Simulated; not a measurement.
# NaClO₃: crystal structure

NaClO₃ in the trigonal space group R3m, a = 5.413 Å and c = 8.688 Å. This is the relaxed structure, by PBEsol.

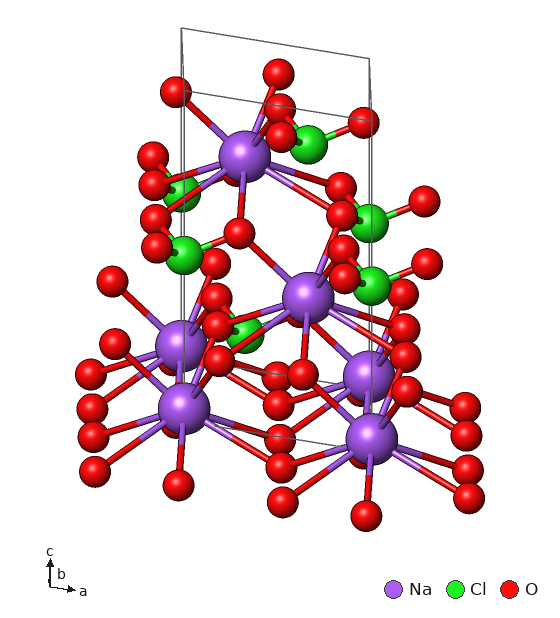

The frame is the conventional cell. Atoms beyond the cell are drawn where they complete the neighbours of those inside.

Around each Na lie nine O, three at 2.43 Å and six at 2.96 Å. Around each Cl lie three O, 1.50 Å away. Each O is bound to one Cl and three Na. The bonds link all atoms into one three-dimensional net.

The conventional cell holds 3 formula units in 220.5 Å³, which makes a density of 2.41 g/cm³. The structure was constructed for the calculation and doesn't come from an experiment.

The run (cell relaxation, PBEsol, NaClO3, 5 atoms, k-mesh 6×6×6, cutoff 420 eV) took 5.1 s on 8 threads of Intel Xeon Platinum 8488C (Sapphire Rapids), shared host.
